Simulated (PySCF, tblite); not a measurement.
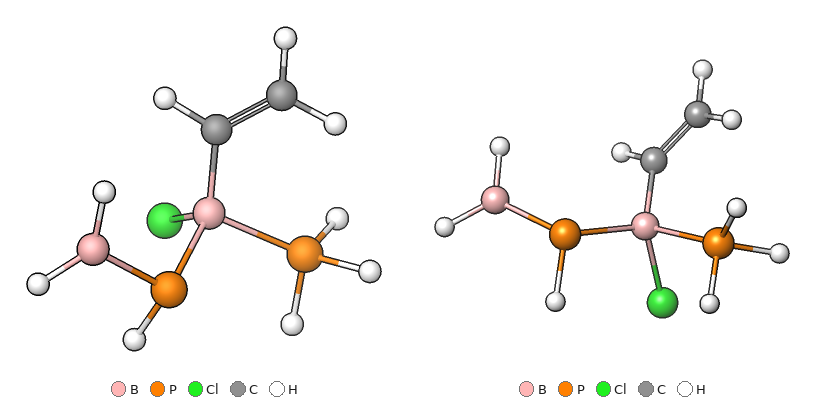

Both panels show the same species.

The computed structure is the end point of a GFN2-xTB optimisation. A GFN2-xTB frequency run at this geometry shows a minimum.

Count the atoms of each element.

C2H9B2ClP2, 16 atoms: 2 carbon, 9 hydrogen, 2 boron, 1 chlorine and 2 phosphorus.

Name functional groups in it.

Among them: alkene, B–H bond.

What is the point group of this geometry?

C1.

How many bonds of each kind are drawn?

4 P–H, 3 B–P, 3 C–H, 2 B–H, 1 B–Cl, 1 C–B, 1 C–C.

More results for the same structure follow; atom numbers are the same in all pictures, views and colours differ.

### Shape

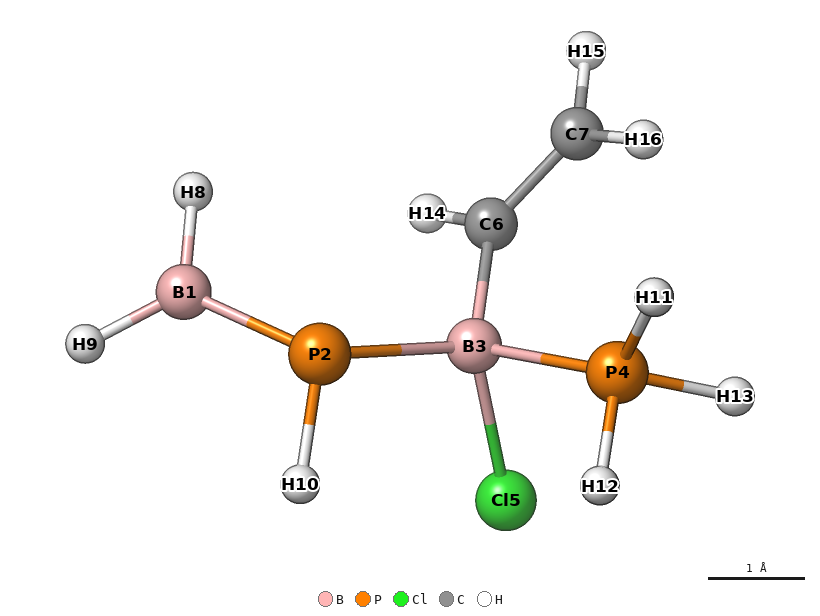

Numbered structure. A GFN2-xTB frequency run at this geometry shows a minimum.

List the bonds and their lengths.

```tsv
bond	length (Å)	order
B1–P2	1.819	single
B1–H8	1.171	single
B1–H9	1.169	single
P2–B3	1.966	single
P2–H10	1.382	single
B3–P4	1.959	single
B3–Cl5	1.870	single
B3–C6	1.577	single
P4–H11	1.391	single
P4–H12	1.376	single
P4–H13	1.379	single
C6–C7	1.325	double
C6–H14	1.084	single
C7–H15	1.078	single
C7–H16	1.086	single
```

### Electronic properties

A GFN2-xTB frequency run at this geometry shows a minimum. Level of theory: PBE0/pcSseg-1, gas phase (PySCF 2.14.0).

Estimate the HOMO–LUMO gap.

5.56 eV.

What is the HOMO energy (Kohn–Sham orbital)?

−6.82 eV.

Give the dipole moment at this level.

4.70 D.

### NMR shielding

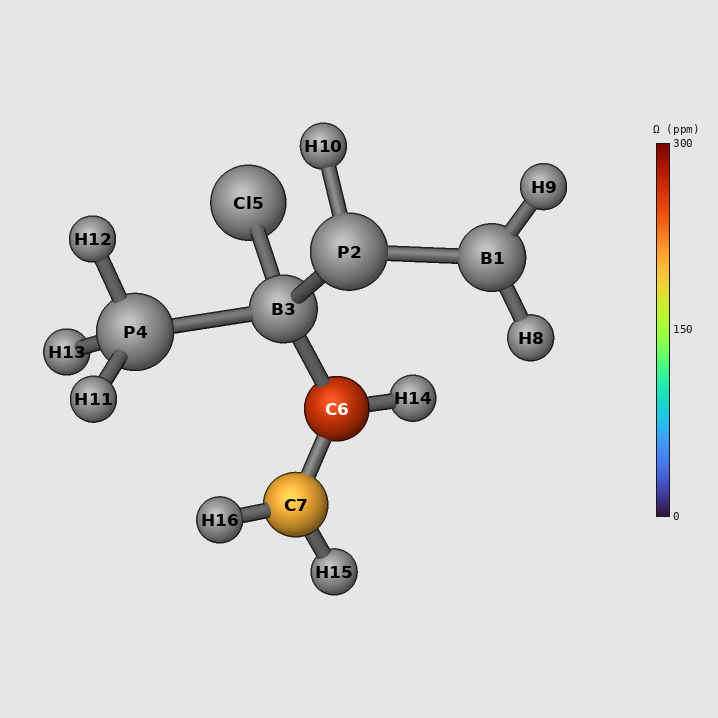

The C atoms are coloured by the span of their shielding tensor. A GFN2-xTB frequency run at this geometry shows a minimum. Properties computed with GIAO PBE0/pcSseg-1 NMR shielding, non-relativistic, gas phase (PySCF 2.14.0). Principal shieldings σ11 ≤ σ22 ≤ σ33, span Ω = σ33 − σ11, skew κ = 3(σiso − σ22)/Ω.

Which C atom has the most anisotropic shielding?

C6, with a span of 258 ppm.

Give the shielding tensors of the C atoms.

```csv
atom,σ11,σ22,σ33,σiso,Ω,κ
C6,−91.0,23.7,167.5,33.4,258.5,0.11
C7,−54.0,76.9,149.2,57.4,203.2,−0.29
```

Shieldings and span in ppm.

### Quadrupole coupling

A GFN2-xTB frequency run at this geometry shows a minimum. Electric field gradients from the ground-state density, PBE0/pcSseg-1 (PySCF 2.14.0), non-relativistic apart from any core potentials.

Give the largest field-gradient component, the quadrupole coupling constant and the asymmetry for 11B at B1 (Q = 40.59 mb), 11B at B3 (Q = 40.59 mb), 35Cl at Cl5 (Q = −81.7 mb), 2H at H8 (Q = 2.86 mb), 2H at H9 (Q = 2.86 mb), 2H at H10 (Q = 2.86 mb), 2H at H11 (Q = 2.86 mb).

| atom | V_zz (a.u.) | e²qQ/h (MHz) | η |
| --- | --- | --- | --- |
| B1 | 0.531 | 5.07 | 0.18 |
| B3 | −0.215 | −2.05 | 0.62 |
| Cl5 | 2.424 | −46.5 | 0.17 |
| H8 | 0.244 | 0.164 | 0.09 |
| H9 | 0.246 | 0.166 | 0.09 |
| H10 | 0.218 | 0.147 | 0.10 |
| H11 | 0.196 | 0.132 | 0.02 |

The geometry is semi-empirical. Around B, P such bond lengths and angles can be off by a tenth of an ångström or more and by several degrees, and values that hang on the shape move with them.

Wall time with 16 atoms in the input: PBE0/pcSseg-1 NMR shielding in PySCF, 65 s, on one thread of Arm Neoverse N1. Time covers all that its run computed. The hosts were shared, so times are rough.
